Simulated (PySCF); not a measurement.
**NMR shielding calculation, with input and output: C₂H₈ClOPSi**

C₂H₈ClOPSi, computed with GIAO PBE0/pcSseg-1 NMR shielding, non-relativistic, gas phase (PySCF 2.14.0).

The geometry comes from this level: GFN2-xTB. Figures and captions count atoms from 1; the log counts them from 0 in places.

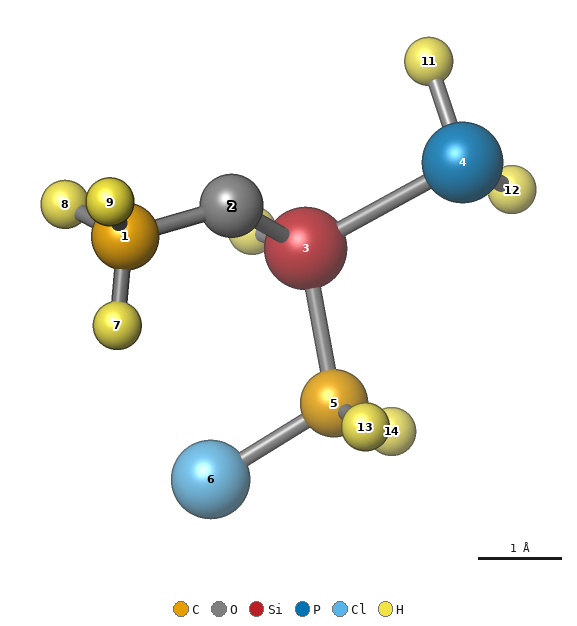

**Figure 1.** The structure as given in the input (ball-and-stick view, seen at a tilt; atoms are numbered from 1 in the order of the input).

**The input**
```
{"job": {"kind": "nmr", "xc": "PBE0", "basis": "pcSseg-1"}, "charge": 0, "multiplicity": 1}
C     -2.061697    -0.857927    -0.109104
O     -1.188885     0.151820     0.324398
Si     0.281943     0.549168    -0.209426
P      0.831970     2.083377     1.314454
C      1.531545    -0.899679    -0.031700
Cl     1.102845    -2.236820    -1.135032
H     -1.543450    -1.813524    -0.187895
H     -2.480501    -0.602734    -1.083768
H     -2.866048    -0.936668     0.621864
H      0.279173     0.906730    -1.635274
H      0.063823     3.090891     0.763822
H      1.971498     2.495482     0.647845
H      1.525459    -1.317271     0.973909
H      2.551646    -0.613317    -0.276261
```

The first line tells a small driver script what to run in PySCF; the rest is the geometry in Å.

Run on 1 CPU thread, shared host.

Run as:
```bash
OMP_NUM_THREADS=1 python <driver script> task.json out
```

**Output**
```
coarse grid: 13096 points
cycle   1  E = -1246.5562635792  dE =  5.017e-01  |g| = 6.497e-01  |ddm| = 3.289e+00
cycle   2  E = -1246.4300029839  dE =  1.263e-01  |g| = 1.050e+00  |ddm| = 1.647e+00
cycle   3  E = -1246.6345077325  dE = -2.045e-01  |g| = 8.151e-02  |ddm| = 1.166e+00
cycle   4  E = -1246.6358007699  dE = -1.293e-03  |g| = 2.680e-02  |ddm| = 1.064e-01
cycle   5  E = -1246.6359558331  dE = -1.551e-04  |g| = 6.683e-03  |ddm| = 3.388e-02
cycle   6  E = -1246.6359656087  dE = -9.776e-06  |g| = 2.702e-03  |ddm| = 8.590e-03
final grid: 112200 points
cycle   7  E = -1246.6806842123  dE = -1.858e-05  |g| = 1.122e-02  |ddm| = 2.253e-02
cycle   8  E = -1246.6806563748  dE =  2.784e-05  |g| = 1.610e-02  |ddm| = 1.934e-02
cycle   9  E = -1246.6807104384  dE = -5.406e-05  |g| = 1.425e-03  |ddm| = 1.233e-02
cycle  10  E = -1246.6807108377  dE = -3.992e-07  |g| = 2.885e-04  |ddm| = 1.506e-03
cycle  11  E = -1246.6807108531  dE = -1.544e-08  |g| = 7.345e-05  |ddm| = 2.906e-04
cycle  12  E = -1246.6807108542  dE = -1.114e-09  |g| = 2.481e-05  |ddm| = 8.349e-05
cycle  13  E = -1246.6807108543  dE = -1.401e-10  |g| = 3.320e-06  |ddm| = 2.306e-05
```

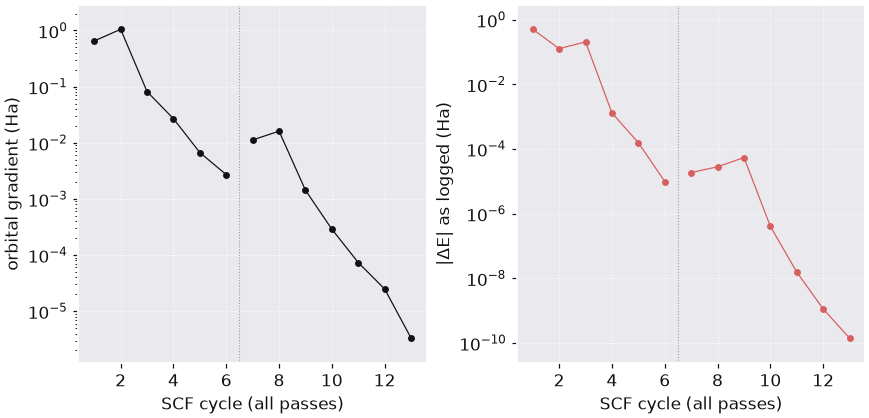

**Figure 2.** Convergence of the self-consistent field: orbital gradient and size of the energy change against the SCF cycle. The dotted line marks the change from a coarse to the final integration grid. The first 6 cycles use a coarse grid, the final grid takes over at cycle 7, and the field converges after 13 cycles in all.

```
converged SCF energy = -1246.6807108543

GIAO shielding tensors (ppm)
atom      isotropic    diamagn.    paramagn.     s11        s22        s33       span
  0 C      131.050     242.700    -111.650    104.331    105.257    183.563     79.232
  1 O      322.334     397.822     -75.488    280.155    330.847    356.001     75.846
  2 Si     350.176     880.080    -529.904    307.411    349.468    393.649     86.238
  3 P      618.889     967.961    -349.072    555.069    627.991    673.607    118.539
  4 C      149.592     254.742    -105.150    129.997    139.717    179.062     49.066
  5 Cl     919.651    1146.961    -227.310    817.741    855.333   1085.879    268.137
  6 H       27.283      29.085      -1.803     21.156     28.478     32.214     11.057
  7 H       27.899      28.295      -0.396     24.321     25.004     34.373     10.052
  8 H       27.784      27.781       0.003     23.343     25.466     34.544     11.201
  9 H       26.038      29.613      -3.575     23.226     24.509     30.380      7.154
 10 H       30.544      30.282       0.262     25.245     27.406     38.981     13.736
 11 H       31.187      30.304       0.883     25.720     28.360     39.480     13.760
 12 H       28.584      31.242      -2.658     22.993     28.410     34.350     11.358
 13 H       29.062      30.551      -1.489     22.599     29.200     35.388     12.789
```

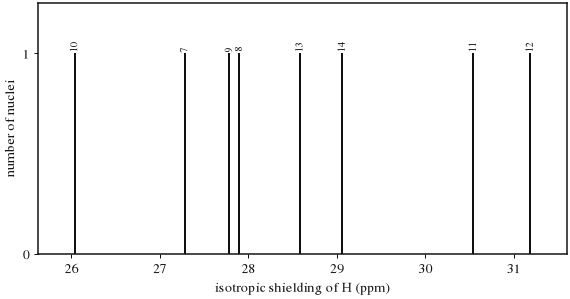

**Figure 3.** Isotropic shieldings of the hydrogen nuclei in this fixed geometry, labelled by atom number; shielding grows to the right, so chemical shift grows to the left. The least shielded is H10 (26.0 ppm), the most shielded H12 (31.2 ppm).

**Results in brief**

```json
{"quantity": "outcome", "value": "converged"}
{"quantity": "total energy", "value": "−1246.680711 hartree"}
{"quantity": "HOMO", "value": "−7.54 eV"}
{"quantity": "LUMO", "value": "−0.02 eV"}
{"quantity": "dipole moment", "value": "0.72 D"}
{"quantity": "isotropic shielding, C", "value": "131.1 to 149.6 ppm"}
{"quantity": "isotropic shielding, O", "value": "322.3 ppm"}
{"quantity": "isotropic shielding, Si", "value": "350.2 ppm"}
{"quantity": "isotropic shielding, P", "value": "618.9 ppm"}
{"quantity": "isotropic shielding, Cl", "value": "919.7 ppm"}
{"quantity": "wall time", "value": "19 s"}
{"quantity": "peak memory", "value": "0.75 GiB"}
```

Hardware: one thread of Arm Neoverse V2. The machine was shared with other jobs.
